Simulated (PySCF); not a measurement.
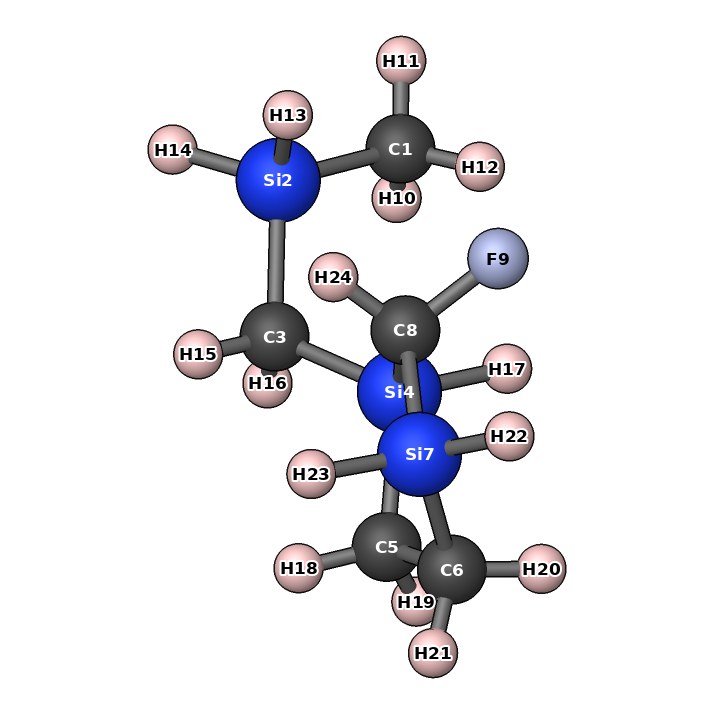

Computed geometry: GFN2-xTB optimisation. No frequency run is at hand to confirm it as a minimum. Method: GIAO PBE0/pcSseg-1 NMR shielding, non-relativistic, gas phase (PySCF 2.14.0). Principal shieldings σ11 ≤ σ22 ≤ σ33, span Ω = σ33 − σ11, skew κ = 3(σiso − σ22)/Ω.

Question. Which C atom has the most anisotropic shielding?

Answer. C8, with a span of 136 ppm.

Give the shielding tensors of the C atoms.

| atom | σ11 | σ22 | σ33 | σiso | Ω | κ |
| --- | --- | --- | --- | --- | --- | --- |
| C1 | 188.5 | 193.0 | 198.7 | 193.4 | 10.1 | 0.11 |
| C3 | 188.0 | 189.3 | 198.4 | 191.9 | 10.4 | 0.74 |
| C5 | 157.8 | 173.8 | 188.0 | 173.2 | 30.2 | −0.06 |
| C6 | 163.6 | 176.2 | 194.8 | 178.2 | 31.2 | 0.19 |
| C8 | 45.5 | 80.3 | 181.0 | 102.3 | 135.5 | 0.49 |

Shieldings and span in ppm.

The geometry is semi-empirical. Around Si such bond lengths and angles can be off by a tenth of an ångström or more and by several degrees, and values that hang on the shape move with them.

The PBE0/pcSseg-1 NMR shielding run behind this (24 atoms in its input) took 1.9 min (wall time) on one thread of Arm Neoverse N1, with a peak memory of 1.2 GiB. The host was shared with other jobs.
